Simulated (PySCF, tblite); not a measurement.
# C2H11FSeSi3: geometry, infrared bands and NMR shifts

Aim: predict the infrared bands and NMR shifts of C2H11FSeSi3 (`F[SiH2][Se]CC([SiH3])[SiH3]`).

Programs: tblite 0.8.0 and PySCF 2.14.0, with density-fitted response routines of our own. Each step states its level of theory. These are calculated values for one molecule in the gas phase, unless marked as measured. Atoms are numbered from 0 throughout.

**1. Starting geometry**

18 atoms, charge 0, multiplicity 1; geometry from: force field or distance geometry start.

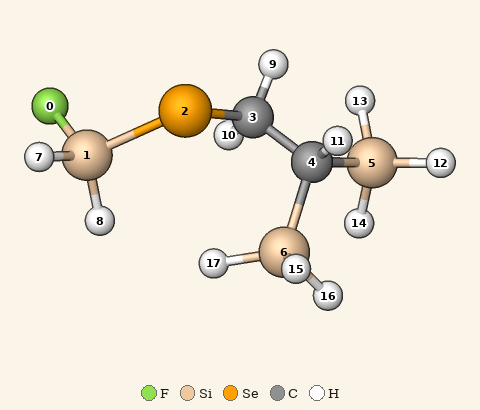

As it starts; fluorine green, silicon light orange, selenium orange, carbon grey, hydrogen white, atoms numbered; sticks join atoms by distance.

**2. Optimising the geometry with GFN2-xTB**

Job settings and geometry (Å):

```
{"job": {"kind": "relax", "xc": "GFN2-xTB", "basis": "xTB"}, "charge": 0, "multiplicity": 1}
F      3.892600    -1.329200    -1.309700
Si     3.292200    -0.023000    -0.414200
Se     1.626700    -0.606200     1.016900
C      0.062000    -1.035600    -0.049500
C     -1.096700    -0.106900     0.240900
Si    -2.516800    -0.655100    -0.853500
Si    -0.697800     1.654400    -0.262800
H      4.412700     0.453700     0.433600
H      2.812100     0.967200    -1.335500
H     -0.258900    -2.076900     0.248500
H      0.326400    -1.028200    -1.118900
H     -1.394100    -0.195100     1.285800
H     -3.732200    -0.473600    -0.028700
H     -2.295900    -2.061500    -1.172000
H     -2.529900     0.173600    -2.062900
H     -0.704000     2.466500     0.976900
H     -1.776500     2.121500    -1.155700
H      0.569300     1.760700    -0.980300
```

Started as:

```console
OMP_NUM_THREADS=1 python probes_run.py task.json out
```

The driver reads the jobs from task.json and runs them one after another.

What it wrote:

```text
step      E/eV     max force
  0    -627.14551    1.845
  1    -627.28943    1.115
  2    -627.35642    0.800
  3    -627.38041    0.621
  4    -627.44731    0.415
  5    -627.46429    0.444
  6    -627.49998    0.351
  7    -627.51264    0.224
  8    -627.52203    0.175
  9    -627.52802    0.237
 10    -627.53500    0.277
 11    -627.54104    0.215
 12    -627.54592    0.151
 13    -627.54961    0.130
 14    -627.55327    0.202
 15    -627.55736    0.235
 16    -627.56112    0.176
 17    -627.56394    0.140
 18    -627.56648    0.121
 19    -627.56943    0.190
 20    -627.57306    0.219
 21    -627.57677    0.164
 22    -627.57955    0.136
 23    -627.58135    0.109
 24    -627.58306    0.155
 25    -627.58518    0.169
 26    -627.58751    0.147
 27    -627.58993    0.147
 28    -627.59228    0.135
 29    -627.59423    0.117
 30    -627.59570    0.094
 31    -627.59690    0.085
 32    -627.59810    0.102
 33    -627.59968    0.127
 34    -627.60179    0.116
 35    -627.60413    0.096
 36    -627.60651    0.138
 37    -627.60931    0.161
 38    -627.61312    0.148
 39    -627.61784    0.148
 40    -627.62195    0.133
 41    -627.62468    0.108
 42    -627.62715    0.153
 43    -627.63006    0.149
 44    -627.63328    0.173
 45    -627.63711    0.150
 46    -627.64140    0.139
 47    -627.64338    0.123
 48    -627.64639    0.137
 49    -627.64945    0.132
 50    -627.65306    0.127
 51    -627.65653    0.121
 52    -627.65896    0.160
 53    -627.65970    0.185
 54    -627.66250    0.118
 55    -627.66398    0.080
 56    -627.66603    0.074
 57    -627.66763    0.084
 58    -627.66920    0.093
 59    -627.67028    0.092
 60    -627.67115    0.086
 61    -627.67219    0.070
 62    -627.67341    0.062
 63    -627.67468    0.065
 64    -627.67506    0.061
 65    -627.67552    0.047
 66    -627.67603    0.047
 67    -627.67657    0.043
 68    -627.67707    0.047
 69    -627.67748    0.045
 70    -627.67783    0.042
 71    -627.67815    0.032
 72    -627.67839    0.033
 73    -627.67851    0.028
 74    -627.67857    0.020
 75    -627.67864    0.021
 76    -627.67875    0.031
 77    -627.67891    0.030
 78    -627.67905    0.028
 79    -627.67914    0.018
 80    -627.67920    0.021
 81    -627.67927    0.027
 82    -627.67937    0.025
 83    -627.67948    0.027
 84    -627.67960    0.027
 85    -627.67973    0.027
 86    -627.67987    0.030
 87    -627.67998    0.022
 88    -627.68006    0.021
 89    -627.68015    0.022
 90    -627.68029    0.032
 91    -627.68056    0.050
 92    -627.68098    0.060
 93    -627.68140    0.057
 94    -627.68165    0.036
 95    -627.68180    0.029
 96    -627.68193    0.050
 97    -627.68211    0.043
 98    -627.68238    0.051
 99    -627.68284    0.046
100    -627.68317    0.054
101    -627.68349    0.045
102    -627.68372    0.034
103    -627.68393    0.034
104    -627.68418    0.039
105    -627.68461    0.058
106    -627.68534    0.072
107    -627.68628    0.073
108    -627.68713    0.063
109    -627.68770    0.076
110    -627.68795    0.070
111    -627.68856    0.062
112    -627.68922    0.065
113    -627.69026    0.074
114    -627.69159    0.067
115    -627.69174    0.176
116    -627.69285    0.085
117    -627.69335    0.077
118    -627.69405    0.054
119    -627.69449    0.046
120    -627.69516    0.046
121    -627.69578    0.047
122    -627.69625    0.043
123    -627.69674    0.046
124    -627.69735    0.048
125    -627.69798    0.052
126    -627.69867    0.047
127    -627.69925    0.082
128    -627.69979    0.050
129    -627.70031    0.047
130    -627.70088    0.052
131    -627.70158    0.074
132    -627.70241    0.081
133    -627.70316    0.072
134    -627.70373    0.059
135    -627.70420    0.053
136    -627.70465    0.058
137    -627.70532    0.056
138    -627.70644    0.100
139    -627.70801    0.174
140    -627.71000    0.158
141    -627.71175    0.157
142    -627.71228    0.283
143    -627.71449    0.110
144    -627.71565    0.067
145    -627.71660    0.057
146    -627.71787    0.074
147    -627.71866    0.081
148    -627.72009    0.072
149    -627.72165    0.084
150    -627.72296    0.112
151    -627.72412    0.068
152    -627.72481    0.043
153    -627.72523    0.043
154    -627.72543    0.036
155    -627.72575    0.034
156    -627.72612    0.052
157    -627.72664    0.073
158    -627.72715    0.072
159    -627.72751    0.053
160    -627.72775    0.039
161    -627.72797    0.053
162    -627.72822    0.060
163    -627.72853    0.058
164    -627.72895    0.048
165    -627.72937    0.043
166    -627.72967    0.039
167    -627.72985    0.032
168    -627.72998    0.024
169    -627.73010    0.019
170    -627.73020    0.024
171    -627.73027    0.017
172    -627.73031    0.013
173    -627.73035    0.015
174    -627.73041    0.026
175    -627.73049    0.035
176    -627.73061    0.034
177    -627.73075    0.024
178    -627.73089    0.021
179    -627.73101    0.029
180    -627.73116    0.040
181    -627.73134    0.044
182    -627.73155    0.035
183    -627.73173    0.024
184    -627.73187    0.019
185    -627.73198    0.026
186    -627.73211    0.034
187    -627.73231    0.029
188    -627.73246    0.070
189    -627.73267    0.067
190    -627.73290    0.037
191    -627.73308    0.023
192    -627.73326    0.028
193    -627.73342    0.028
194    -627.73357    0.024
195    -627.73367    0.024
196    -627.73376    0.025
197    -627.73388    0.026
198    -627.73400    0.018
199    -627.73410    0.017
200    -627.73417    0.017
201    -627.73423    0.020
202    -627.73429    0.017
203    -627.73435    0.017
204    -627.73440    0.017
205    -627.73443    0.013
206    -627.73445    0.007
```

Along the way: (not every step is listed)

```csv
step,energy from step 0 (eV),largest force (eV/Å)
0,0.0000,1.8450
1,-0.1439,1.1151
2,-0.2109,0.7996
3,-0.2349,0.6207
4,-0.3018,0.4149
5,-0.3188,0.4437
6,-0.3545,0.3510
7,-0.3671,0.2237
8,-0.3765,0.1747
27,-0.4444,0.1473
46,-0.4959,0.1394
65,-0.5300,0.0470
84,-0.5341,0.0275
103,-0.5384,0.0340
122,-0.5507,0.0428
141,-0.5662,0.1569
160,-0.5822,0.0390
179,-0.5855,0.0291
198,-0.5885,0.0185
201,-0.5887,0.0199
202,-0.5888,0.0173
203,-0.5888,0.0173
204,-0.5889,0.0172
205,-0.5889,0.0128
206,-0.5889,0.0071
```

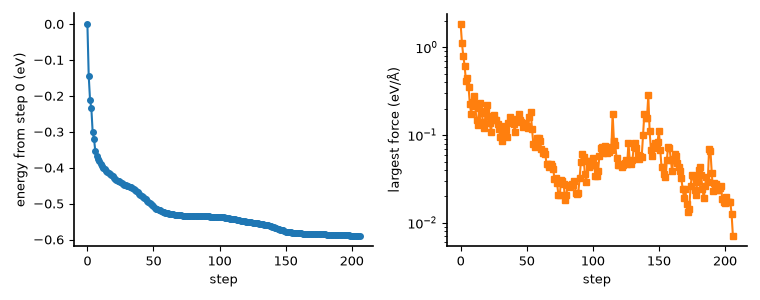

Energy and force, step by step.

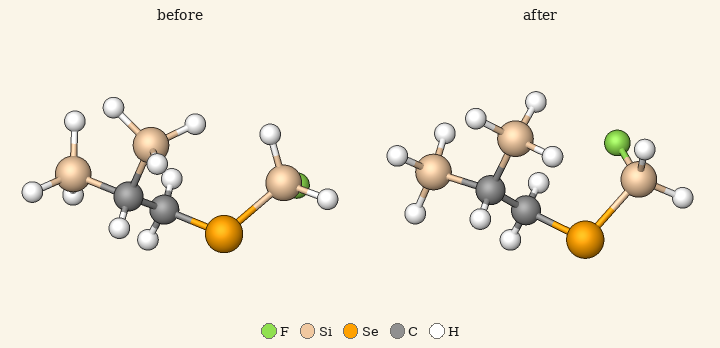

The geometry before (left) and after (right).

Distances of close pairs at the start and the end, largest changes first:

```csv
bond,before (Å),after (Å),change (Å)
F0–Si1,1.694,1.609,-0.084
Se2–C3,1.942,2.004,+0.062
C4–Si5,1.875,1.912,+0.038
C3–H9,1.130,1.092,-0.037
C4–Si6,1.875,1.909,+0.034
Si1–H7,1.484,1.451,-0.032
Si5–H12,1.480,1.462,-0.018
Si1–H8,1.435,1.453,+0.018
```

The next job starts from the end point, and lists it.

**3. Vibrational analysis with GFN2-xTB**

Job settings and geometry (Å):

```
{"job": {"kind": "ir", "xc": "GFN2-xTB", "basis": "xTB"}, "charge": 0, "multiplicity": 1}
F      2.626871    -0.116039    -1.689035
Si     3.101868     0.246497    -0.194732
Se     1.667249    -0.742077     1.243888
C      0.118174    -1.130585     0.033906
C     -1.029658    -0.151609     0.119201
Si    -2.477343    -0.838990    -0.924191
Si    -0.563736     1.631370    -0.377083
H      4.417522    -0.353902    -0.072717
H      3.053413     1.698003    -0.161025
H     -0.187662    -2.133873     0.339266
H      0.533388    -1.185596    -0.971350
H     -1.372671    -0.118772     1.159561
H     -3.633419     0.042326    -0.770708
H     -2.817527    -2.184046    -0.450935
H     -2.074937    -0.912558    -2.329419
H      0.342183     2.216934     0.616589
H     -1.792937     2.423853    -0.420773
H      0.080464     1.615381    -1.691621
```

What it wrote:

```text
mode    cm-1     km/mol
  1      27.7      2.09
  2      43.4      1.83
  3      68.8      3.69
  4     113.2      0.84
  5     120.2      0.28
  6     149.7      2.18
  7     156.8      2.50
  8     175.4      4.61
  9     198.3      2.29
 10     236.4      1.52
 11     290.9      0.90
 12     386.1     44.44
 13     484.2     74.17
 14     505.8     33.08
 15     508.1     15.72
 16     516.9     12.39
 17     545.2     60.99
 18     563.5     17.00
 19     580.2     40.04
 20     661.2     45.33
 21     698.9    236.80
 22     745.2    313.01
 23     765.2      5.11
 24     775.4    644.57
 25     779.7    311.13
 26     786.5     76.67
 27     793.0     68.45
 28     799.7    149.56
 29     812.6    371.84
 30     816.4    274.49
 31     876.3     41.87
 32    1056.4     98.10
 33    1099.5     32.13
 34    1117.3     32.52
 35    1232.6     69.51
 36    1273.3     20.23
 37    1444.2      0.52
 38    2234.5    289.81
 39    2247.0    223.63
 40    2257.6     42.62
 41    2264.7    125.45
 42    2269.5    397.08
 43    2283.4    646.64
 44    2333.2    253.26
 45    2351.3    174.32
 46    2909.9     26.48
 47    2944.6     22.25
 48    2988.5     16.25
```

Which atoms move in the most intense modes:

```csv
cm⁻¹,km/mol,atoms
745,313.0,"H7 47 %, H8 46 %"
775,644.6,"H17 35 %, H15 27 %"
780,311.1,"H12 33 %, H17 19 %, H13 14 %, H16 12 %"
813,371.8,"H15 21 %, F0 17 %, H16 15 %, Si1 12 %"
816,274.5,"F0 35 %, Si1 25 %, H15 17 %, H16 11 %"
2234,289.8,H15 87 %
2270,397.1,"H14 68 %, H17 22 %"
2283,646.6,"H12 76 %, H16 17 %"
```

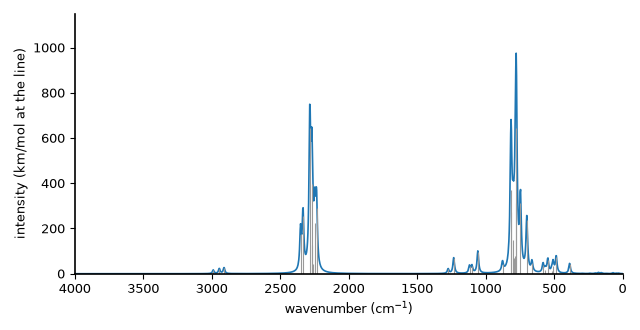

The infrared spectrum from these modes, unscaled. Lines are broadened to a width of 14 cm⁻¹ (Lorentzian).

**4. Nuclear shieldings: PBE0/pcSseg-1**

Same as in step 3 but for these lines:

```diff
@@ -1,2 +1,2 @@
-{"job": {"kind": "ir", "xc": "GFN2-xTB", "basis": "xTB"}, "charge": 0, "multiplicity": 1}
+{"job": {"kind": "nmr", "xc": "PBE0", "basis": "pcSseg-1"}, "charge": 0, "multiplicity": 1}
 F      2.626871    -0.116039    -1.689035
```

With the program's defaults for keys left out, this is: GIAO PBE0/pcSseg-1 NMR shielding, non-relativistic, gas phase.

What it wrote:

```text
coarse grid: 69424 points
cycle   1  E = -3451.5409486781  dE = -7.220e-01  |g| = 8.617e-01  |ddm| = 3.919e+00
cycle   2  E = -3451.4789927974  dE =  6.196e-02  |g| = 9.388e-01  |ddm| = 1.070e+00
cycle   3  E = -3451.6036144818  dE = -1.246e-01  |g| = 2.188e-01  |ddm| = 7.764e-01
cycle   4  E = -3451.6111591513  dE = -7.545e-03  |g| = 3.432e-02  |ddm| = 1.783e-01
cycle   5  E = -3451.6113385153  dE = -1.794e-04  |g| = 1.539e-02  |ddm| = 4.315e-02
cycle   6  E = -3451.6113972740  dE = -5.876e-05  |g| = 2.466e-03  |ddm| = 1.522e-02
cycle   7  E = -3451.6113982099  dE = -9.359e-07  |g| = 1.136e-03  |ddm| = 3.597e-03
final grid: 141968 points
cycle   8  E = -3451.6114499123  dE =  3.520e-07  |g| = 1.695e-03  |ddm| = 3.531e-03
cycle   9  E = -3451.6114488574  dE =  1.055e-06  |g| = 2.604e-03  |ddm| = 4.447e-03
cycle  10  E = -3451.6114506841  dE = -1.827e-06  |g| = 1.596e-04  |ddm| = 2.695e-03
cycle  11  E = -3451.6114506911  dE = -6.951e-09  |g| = 1.962e-05  |ddm| = 1.798e-04
cycle  12  E = -3451.6114506911  dE = -7.549e-11  |g| = 4.564e-06  |ddm| = 2.363e-05
converged SCF energy = -3451.6114506911

GIAO shielding tensors (ppm)
atom      isotropic    diamagn.    paramagn.     s11        s22        s33       span
  0 F      389.471     472.174     -82.703    335.070    397.237    436.106    101.036
  1 Si     332.762     877.719    -544.957    292.584    327.200    378.501     85.916
  2 Se    1900.117    3003.083   -1102.966   1522.040   1706.105   2472.204    950.164
  3 C      152.430     250.076     -97.646    116.687    163.459    177.142     60.455
  4 C      175.484     256.884     -81.400    159.943    168.853    197.656     37.713
  5 Si     416.237     879.978    -463.741    378.748    397.221    472.742     93.994
  6 Si     418.946     881.401    -462.456    387.830    398.854    470.153     82.323
  7 H       25.725      26.869      -1.144     21.577     23.082     32.517     10.940
  8 H       25.664      28.656      -2.992     22.349     23.591     31.052      8.703
  9 H       28.552      32.419      -3.868     19.439     30.242     35.974     16.535
 10 H       28.499      33.463      -4.964     21.794     30.448     33.254     11.459
 11 H       30.885      33.353      -2.469     26.372     30.053     36.228      9.856
 12 H       27.636      28.969      -1.334     23.584     25.543     33.780     10.197
 13 H       27.801      29.067      -1.266     23.932     25.947     33.524      9.593
 14 H       27.926      29.147      -1.221     24.305     26.567     32.906      8.600
 15 H       27.181      30.700      -3.518     23.091     27.410     31.043      7.952
 16 H       27.858      30.279      -2.420     23.815     25.841     33.918     10.103
 17 H       27.974      31.040      -3.066     24.615     26.858     32.448      7.832
```

It took 53 s on 1 thread of Arm Neoverse V2, shared host; peak memory 1.1 GiB.

Shifts follow as δ = σ(reference) − σ, with reference shieldings (ppm) from runs at the same level and on the same kind of geometry: ¹H TMS 31.72, ¹³C TMS 186.9, ²⁹Si TMS 349.2, ¹⁹F CFCl3 170.9, ⁷⁷Se Me2Se 1758. The references are single molecules in the gas phase, so shifts against H2O, NH3, PH3, H3PO4 or CFCl3 are not on the usual liquid scales and can be off by tens of ppm. Atoms listed in one row are averaged.

```csv
atoms,environment,σ (ppm),δ (ppm)
C3,sp3 CH2 bonded to Se,152.4,34.5
C4,sp3 CH bonded to 2 Si,175.5,11.4
"H7, H8","hydrogen on a silicon bonded to F, Se",25.69,6.02
"H12, H13, H14, H15, H16, H17",hydrogen on a silicon bonded to C,27.73,3.99
"H9, H10",hydrogen on an sp3 CH2 bonded to Se,28.53,3.19
H11,hydrogen on an sp3 CH bonded to 2 Si,30.88,0.83
F0,fluorine bonded to Si,389.5,-218.5
Si1,"silicon bonded to F, Se, 2 H",332.8,16.4
"Si5, Si6","silicon bonded to C, 3 H",417.6,-68.4
Se2,"selenium bonded to C, Si",1900,-142
```

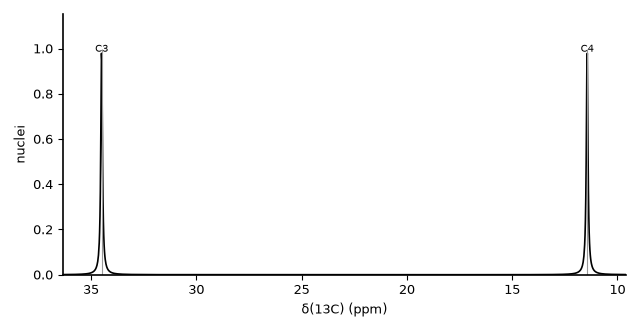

¹³C lines at the computed shifts, without couplings. Lines are broadened to a width of 0.09 ppm (Lorentzian).

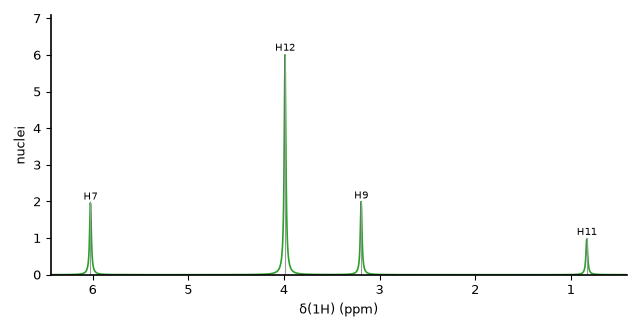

¹H lines at the computed shifts, without couplings. Lines are broadened to a width of 0.02 ppm (Lorentzian).

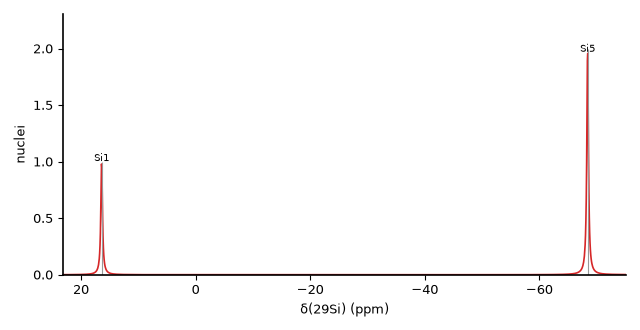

²⁹Si lines at the computed shifts, without couplings. Lines are broadened to a width of 0.34 ppm (Lorentzian).

The run also stored atomic charges by several schemes (e):

```csv
atoms,Mulliken,IAO,Hirshfeld,ESP fit
F0,-0.43,-0.54,-0.19,-0.29
Si1,0.91,0.95,0.38,0.59
Se2,-0.37,-0.16,-0.05,-0.25
C3,-0.27,-0.33,-0.07,-0.31
C4,-0.78,-0.64,-0.20,-0.14
"Si5, Si6",0.49,0.58,0.30,0.25
```

Hirshfeld charges:

F0 -0.19; Si1 0.38; Se2 -0.05; C3 -0.07; C4 -0.20; Si5 0.31; Si6 0.29; H7 -0.07; H8 -0.07; H9 0.04; H10 0.04; H11 0.04; H12 -0.07; H13 -0.08; H14 -0.07; H15 -0.08; H16 -0.08; H17 -0.07

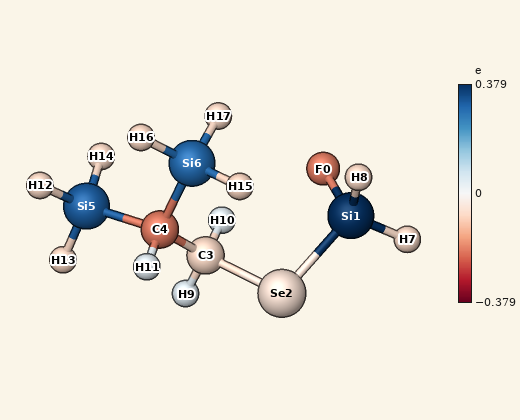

Hirshfeld charges, as colours on the atoms.

Mayer bond orders: F0–Si1 0.88, Si1–Se2 0.98, Se2–C3 1.00, C3–C4 1.00, C4–Si5 0.87, C4–Si6 0.87.

**5. Summary of results**

| quantity | value |
| --- | --- |
| strongest single infrared mode (GFN2-xTB) | 2283 cm⁻¹, 647 km/mol |
| zero-point energy (GFN2-xTB) | 70.5 kcal/mol |
| ¹³C shifts against TMS (PBE0/pcSseg-1) | 34.5, 11.4 ppm |
| ¹H shifts against TMS (PBE0/pcSseg-1, means over atoms taken as alike) | 6.02, 3.99, 3.19, 0.83 ppm |
| ¹⁹F shifts against CFCl3 (PBE0/pcSseg-1) | -218.5 ppm |
| ²⁹Si shifts against TMS (PBE0/pcSseg-1, means over atoms taken as alike) | 16.4, -68.4 ppm |
| ⁷⁷Se shifts against Me2Se (PBE0/pcSseg-1) | -142 ppm |

The optimisation took 206 steps and gained 0.589 eV; among the close pairs (by a distance rule), F0–Si1 changed most, from 1.694 to 1.609 Å. All 48 modes are real, so the xTB geometry is a minimum. The strongest single mode, at 2283 cm⁻¹, moves mainly H12. Unscaled tight-binding wavenumbers are off by several per cent, some by more. Its intensities can rank the bands wrongly. At PBE0/pcSseg-1: The largest span, 950 ppm, is at Se2, where the paramagnetic term is -1103 ppm. Spin-orbit coupling is left out, which matters for shieldings and couplings at and beside the heavy atoms.
